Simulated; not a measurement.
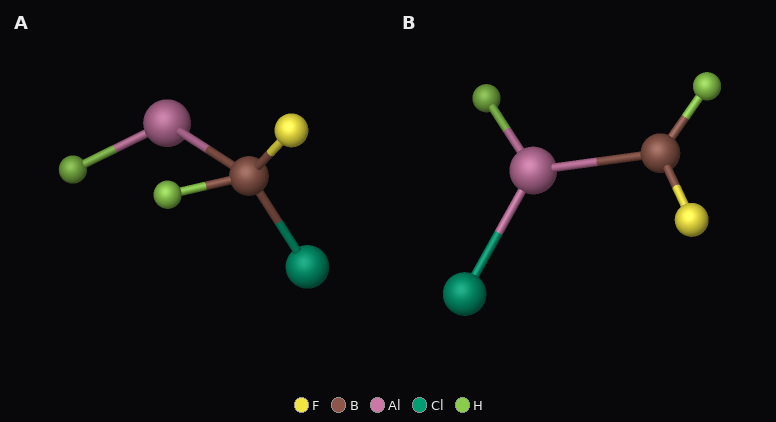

2 stationary structures of one formula. Geometries: PBE0-D4/def2-TZVP. Electronic energies: PBE-D4/def2-TZVPP, without zero-point energy. No frequency run is at hand to confirm each as a minimum. Each is one conformer, not always the lowest.

### Which is lowest in energy, and by how much?

B is lowest (Cs); A lies 0.889 eV above it (C1).

Run times: two timed runs behind this (PBE-D4/def2-TZVPP; inputs of 6 atoms) took 1.8 s of wall time each, on 2 threads of Arm Neoverse V2. The hosts were shared, and the program was a development build.
